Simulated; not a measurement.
**IrRu3: a closer look at a trial structure**

Aim: for this structure of IrRu3, measure the bulk modulus from energies at several volumes.

Program: an electronic-structure code. Level of theory: DFT PBE, scalar-relativistic, plane waves, PAW. These are calculated values, not measurements.

### Step 1. The structure to begin with

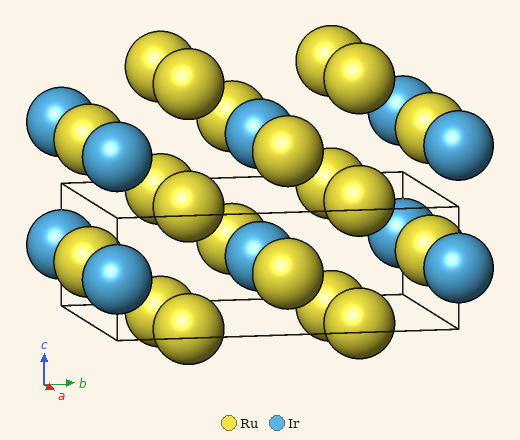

The starting structure, seen slightly off an axis (ruthenium yellow, iridium blue). 1×1×2 cells are drawn. Atoms on the faces are drawn again on the opposite ones. The cell drawn here is the conventional one.

Coordinates:

```cif
data_structure
_symmetry_space_group_name_H-M 'Cmmm'
_symmetry_Int_Tables_number 65
_cell_length_a 5.4073
_cell_length_b 7.6509
_cell_length_c 2.7029
_cell_angle_alpha 90.000
_cell_angle_beta 90.000
_cell_angle_gamma 90.000
_cell_volume 111.82
loop_
_atom_site_label
_atom_site_type_symbol
_atom_site_symmetry_multiplicity
_atom_site_Wyckoff_symbol
_atom_site_fract_x
_atom_site_fract_y
_atom_site_fract_z
_atom_site_occupancy
Ru1 Ru 4 e 0.25000 0.25000 0.00000 1
Ru2 Ru 2 c 0.50000 0.00000 0.50000 1
Ir1 Ir 2 d 0.00000 0.00000 0.50000 1
```

The cell was relaxed beforehand at this level, from a generated guess; it is a trial structure. At a tolerance of 0.05 Å it has space group Cmmm (No. 65); it has 13.98 Å³/atom, an uncorrected energy of +0.03 eV/atom over the elements and, on its mesh, gap none (metal).

### Step 2. Point at V/V0 = 0.97

File input.yaml:

```yaml
crystal:
  lattice:
    - [2.6763240356, -3.7868111825, 0.0]
    - [2.6763240356, 3.7868111825, 0.0]
    - [0.0, 0.0, 2.6755540293]
  atoms:
    - { symbol: Ru, position: [0.0, 0.5, 0.0] }
    - { symbol: Ru, position: [0.5, 0.5, 0.5] }
    - { symbol: Ru, position: [0.5, 0.0, 0.0] }
    - { symbol: Ir, position: [0.0, 0.0, 0.5] }
basis:
  ecutwfc: 420
kpoints:
  mp_grid: { grid: [10, 10, 16] }
hamiltonian:
  xc: pbe
scf:
  occupations: { method: gaussian, width: 0.1 }
output:
  forces: true
  stress: true
  eigenvalues: true
relax:
  adjacent_minimum: "off"
  f_tol: 0.01
  max_steps: 30
  cell: { stress_tol: 0.1, fix: [volume] }
```

The run is started by

```console
$ dft run input.yaml --threads 1 --pin off --max-ram 2560MiB --backend cpu --events-out ev --progress --plain --runs-dir out
```

Log, cut to the lines that bear on the results:

```text
Warning: RAYON_NUM_THREADS=1 ignored (pool sized by the plan → 1); use --threads N
[...]
Pseudopotentials: kind: paw
Pseudopotential: Ru, paw, valence charge 16, recommended cutoff 420 eV (normal), Ru.paw
Pseudopotential: Ir, paw, valence charge 17, recommended cutoff 420 eV (normal), Ir.paw
Functional definition: PBE
[...]
Crystal: 4 atoms, lattice volume = 54.232 Å³
Basis set: ecut = 420 eV, 1053 PW (Γ), exchange–correlation on 64×64×36 points (8 copies of the dense FFT grid, shifted against one another)
Bands: 39, of which v1, the nominal top of the filled ones, is band 33 counted from 1 (32 counted from 0)
Symmetry: 8 space group operations
Space group: Cmmm (ITA 65), of the structure as read, at distance tolerance 3.8e-5 Å
k-points: 279 of 1600
[...]
SCF iter   1: F=—  HF=-29571.207055 eV  |F-HF|=—  |Δ(HF+E_count)|=         —  Δρ=6.03e-3  dr2=9.99e-3  ethr=1.77e-3  ⟨swp⟩=5.2  Hψ=34705  notcnv=0
[...]
the search or the solves at the SCF's close seem to have found levels that the self-consistency loop had missed (the run counts 1). By its estimate they hold under 1e-12 electrons; where the run keeps them, the occupations were computed again with them
[...]
relax step   1: F+E_penalty+E_count = -29571.21080532 eV  Δ(F+E_penalty+E_count) = +0.000e0 eV  max|allowed force component| = 7.214e-29 eV/Å  Δτ_max = 0.0000 Å  P = +10.478 GPa  Ω = 54.232 Å³  fix = [volume]  reactions: volume +10.478 GPa  (6 SCF iters, dr2 threshold 1.00e-7 eV, accepted)
[...]
relax step   2: F+E_penalty+E_count = -29571.21080533 eV  Δ(F+E_penalty+E_count) = -8.098e-9 eV  max|allowed force component| = 1.107e-28 eV/Å  Δτ_max = 0.0000 Å  P = +10.478 GPa  Ω = 54.232 Å³  fix = [volume]  reactions: volume +10.478 GPa  stress off target by 2.45e-2 GPa on what of the [...]
SCF converged after 8 iterations
Free energy (F): -29571.210805 eV
[...]
E sigma→0 (E₀):  -29571.201773 eV
Entropy (-TS):   -0.018064 eV (-4.516 meV/atom)
Fermi energy:    24.365423 eV
[...]
--- Forces (eV/Å), atoms counted from 1 ---
  atom   1  Ru     0.00000000    -0.00000000     0.00000000
  atom   2  Ru     0.00000000    -0.00000000     0.00000000
  atom   3  Ru     0.00000000    -0.00000000     0.00000000
  atom   4  Ir    -0.00000000    -0.00000000     0.00000000
[...]
--- Stress (GPa, compression-positive) ---
       10.471339       0.000000      -0.000000
        0.000000      10.459942       0.000000
       -0.000000       0.000000      10.502355
  P = ⅓ Tr σ = 10.4779 GPa (104.779 kbar)
--- Band table (eV; the first three rows and the last of 279) ---
[...]
--- Relaxed structure (1 steps of the walk, 1 accepted, 1 SCFs on fresh bases) ---
  F+E_penalty+E_count = -29571.21080533 eV   max|allowed force component| = 1.107e-28 eV/Å   (the final SCF, on the basis selected at the relaxed cell)
  cell:  # Å, volume = 54.2321 Å³
    - [2.6763240356, -3.7868111825, 0.0]
    - [2.6763240356, 3.7868111825, 0.0]
    - [0.0, 0.0, 2.6755540293]
  atoms:
    - { symbol: Ru, position: [-5.551115123125783e-17, 0.5, 0.0] }
    - { symbol: Ru, position: [0.5, 0.5, 0.5] }
    - { symbol: Ru, position: [0.5, -5.551115123125783e-17, 0.0] }
    - { symbol: Ir, position: [0.0, 0.0, 0.5] }
```

It took 32 s on 1 thread of Intel Xeon 6975P-C (Granite Rapids), shared host; peak memory 0.71 GiB.

The steps of the relaxation:

```
step  energy from step 1 (eV/cell)  largest force component (eV/Å)  pressure (GPa)  volume (Å³)
   1                        0.0000                          0.0000           10.48        54.23
   2                        0.0000                          0.0000           10.48        54.23
```

Step 1 is the start. Step 2 repeats the geometry before it on a plane-wave basis chosen anew for that cell, so its energy need not be comparable with the rows above.

Lengths and angles in the start's conventional setting:

|  | before | after | change |
| --- | --- | --- | --- |
| a (Å) | 5.353 | 5.353 | 0.0 % |
| b (Å) | 7.574 | 7.574 | 0.0 % |
| c (Å) | 2.676 | 2.676 | 0.0 % |
| volume (Å³/atom) | 13.56 | 13.56 | 0.0 % |
| shortest distance (Å) | 2.676 | 2.676 | 0.0 % |
| space group (0.01 Å) | Cmmm | Cmmm | same |

Forces and stress were held to the start's 8 operations: a distortion of lower symmetry was not tested.

### Step 3. The cell scaled to 1.03 of its volume

input.yaml, as its differences from that of step 2:

```diff
@@ -2,5 +2,5 @@
   lattice:
-    - [2.6763240356, -3.7868111825, 0.0]
-    - [2.6763240356, 3.7868111825, 0.0]
-    - [0.0, 0.0, 2.6755540293]
+    - [2.7304057587, -3.8633330353, 0.0]
+    - [2.7304057587, 3.8633330353, 0.0]
+    - [0.0, 0.0, 2.7296201925]
   atoms:
```

The run is started by

```console
$ dft run input.yaml --threads 1 --pin off --max-ram 2560MiB --backend cpu --events-out ev --progress --plain --runs-dir out
```

Log, cut to the lines that bear on the results:

```text
Warning: RAYON_NUM_THREADS=1 ignored (pool sized by the plan → 1); use --threads N
[...]
[... 4 set-up lines as earlier in the session ...]
[...]
Crystal: 4 atoms, lattice volume = 57.587 Å³
Basis set: ecut = 420 eV, 1113 PW (Γ), exchange–correlation on 64×64×40 points (8 copies of the dense FFT grid, shifted against one another)
Bands: 39, of which v1, the nominal top of the filled ones, is band 33 counted from 1 (32 counted from 0)
[... 1 set-up line as earlier in the session ...]
Space group: Cmmm (ITA 65), of the structure as read, at distance tolerance 3.9e-5 Å
k-points: 279 of 1600
[...]
SCF iter   1: F=—  HF=-29571.212163 eV  |F-HF|=—  |Δ(HF+E_count)|=         —  Δρ=6.12e-3  dr2=1.64e-2  ethr=1.77e-3  ⟨swp⟩=4.8  Hψ=33637  notcnv=0
[...]
  atom   1  Ru     0.00000000    -0.00000000     0.00000000
  atom   2  Ru     0.00000000     0.00000000     0.00000000
  atom   3  Ru     0.00000000     0.00000000     0.00000000
  atom   4  Ir     0.00000000     0.00000000     0.00000000
[...]
--- Stress (GPa, compression-positive) ---
       -8.765125       0.000000       0.000000
        0.000000      -8.762885       0.000000
        0.000000       0.000000      -8.790356
  P = ⅓ Tr σ = -8.7728 GPa (-87.728 kbar)
--- Band table (eV; the first three rows and the last of 279) ---
[...]
--- Relaxed structure (1 steps of the walk, 1 accepted, 1 SCFs on fresh bases) ---
  F+E_penalty+E_count = -29571.21671150 eV   max|allowed force component| = 2.524e-29 eV/Å   (the final SCF, on the basis selected at the relaxed cell)
  cell:  # Å, volume = 57.5866 Å³
    - [2.7304057587, -3.8633330353, 0.0]
    - [2.7304057587, 3.8633330353, 0.0]
    - [0.0, 0.0, 2.7296201925]
  atoms:
    - { symbol: Ru, position: [0.0, 0.5, 0.0] }
    - { symbol: Ru, position: [0.5, 0.5, 0.5] }
    - { symbol: Ru, position: [0.5, 0.0, 0.0] }
    - { symbol: Ir, position: [0.0, 0.0, 0.5] }
```

Wall time 34 s (1 thread of Intel Xeon 6975P-C (Granite Rapids), shared host); peak memory 0.73 GiB.

Step by step:

| step | energy from step 1 (eV/cell) | largest force component (eV/Å) | pressure (GPa) | volume (Å³) |
| --- | --- | --- | --- | --- |
| 1 | 0.0000 | 0.0000 | -8.77 | 57.59 |
| 2 | 0.0000 | 0.0000 | -8.77 | 57.59 |

Step 1 is the start. Step 2 repeats the geometry before it on a plane-wave basis chosen anew for that cell, so its energy need not be comparable with the rows above.

Lengths and angles in the start's conventional setting:

|  | before | after | change |
| --- | --- | --- | --- |
| a (Å) | 5.461 | 5.461 | 0.0 % |
| b (Å) | 7.727 | 7.727 | 0.0 % |
| c (Å) | 2.730 | 2.730 | 0.0 % |
| volume (Å³/atom) | 14.40 | 14.40 | 0.0 % |
| shortest distance (Å) | 2.730 | 2.730 | 0.0 % |
| space group (0.01 Å) | Cmmm | Cmmm | same |

The run keeps the 8 symmetry operations of the start, so it could not have lowered the symmetry.

### Step 4. The cell scaled to 0.94 of its volume

input.yaml, as its differences from that of step 3:

```diff
@@ -2,5 +2,5 @@
   lattice:
-    - [2.7304057587, -3.8633330353, 0.0]
-    - [2.7304057587, 3.8633330353, 0.0]
-    - [0.0, 0.0, 2.7296201925]
+    - [2.6484436327, -3.7473623639, 0.0]
+    - [2.6484436327, 3.7473623639, 0.0]
+    - [0.0, 0.0, 2.6476816479]
   atoms:
```

The run is started by

```console
$ dft run input.yaml --threads 1 --pin off --max-ram 2560MiB --backend cpu --events-out ev --progress --plain --runs-dir out
```

Log, cut to the lines that bear on the results:

```text
Warning: RAYON_NUM_THREADS=1 ignored (pool sized by the plan → 1); use --threads N
[...]
[... 4 set-up lines as earlier in the session ...]
[...]
Crystal: 4 atoms, lattice volume = 52.555 Å³
Basis set: ecut = 420 eV, 1045 PW (Γ), exchange–correlation on 64×64×36 points (8 copies of the dense FFT grid, shifted against one another)
Bands: 39, of which v1, the nominal top of the filled ones, is band 33 counted from 1 (32 counted from 0)
[... 1 set-up line as earlier in the session ...]
Space group: Cmmm (ITA 65), of the structure as read, at distance tolerance 3.7e-5 Å
k-points: 279 of 1600
[...]
SCF iter   1: F=—  HF=-29571.034406 eV  |F-HF|=—  |Δ(HF+E_count)|=         —  Δρ=5.88e-3  dr2=6.82e-3  ethr=1.77e-3  ⟨swp⟩=5.3  Hψ=35215  notcnv=0
[...]
  atom   2  Ru     0.00000000     0.00000000     0.00000000
  atom   3  Ru     0.00000000    -0.00000000     0.00000000
  atom   4  Ir     0.00000000     0.00000000     0.00000000
[...]
--- Stress (GPa, compression-positive) ---
       22.968426      -0.000000      -0.000000
       -0.000000      22.947142       0.000000
       -0.000000       0.000000      23.039053
  P = ⅓ Tr σ = 22.9849 GPa (229.849 kbar)
--- Band table (eV; the first three rows and the last of 279) ---
[...]
--- Relaxed structure (1 steps of the walk, 1 accepted, 1 SCFs on fresh bases) ---
  F+E_penalty+E_count = -29571.03756683 eV   max|allowed force component| = 1.269e-29 eV/Å   (the final SCF, on the basis selected at the relaxed cell)
  cell:  # Å, volume = 52.5548 Å³
    - [2.6484436327, -3.7473623639, 0.0]
    - [2.6484436327, 3.7473623639, 0.0]
    - [0.0, 0.0, 2.6476816479]
  atoms:
    - { symbol: Ru, position: [2.7755575615628914e-17, 0.5, 0.0] }
    - { symbol: Ru, position: [0.5, 0.5, 0.5] }
    - { symbol: Ru, position: [0.5, 2.7755575615628914e-17, 0.0] }
    - { symbol: Ir, position: [0.0, 0.0, 0.5] }
```

Run time: 32 s. Hardware: 1 thread of Intel Xeon 6975P-C (Granite Rapids), shared host; peak memory 0.69 GiB.

The steps of the relaxation:

```csv
step,energy from step 1 (eV/cell),largest force component (eV/Å),pressure (GPa),volume (Å³)
1,0.0000,0.0000,22.98,52.55
2,0.0000,0.0000,22.98,52.55
```

Step 1 is the start. Step 2 repeats the geometry before it on a plane-wave basis chosen anew for that cell, so its energy need not be comparable with the rows above.

Lengths and angles in the start's conventional setting:

|  | before | after | change |
| --- | --- | --- | --- |
| a (Å) | 5.297 | 5.297 | 0.0 % |
| b (Å) | 7.495 | 7.495 | 0.0 % |
| c (Å) | 2.648 | 2.648 | 0.0 % |
| volume (Å³/atom) | 13.14 | 13.14 | 0.0 % |
| shortest distance (Å) | 2.648 | 2.648 | 0.0 % |
| space group (0.01 Å) | Cmmm | Cmmm | same |

The run keeps the 8 symmetry operations of the start, so it could not have lowered the symmetry.

[end of part 1 of 2]
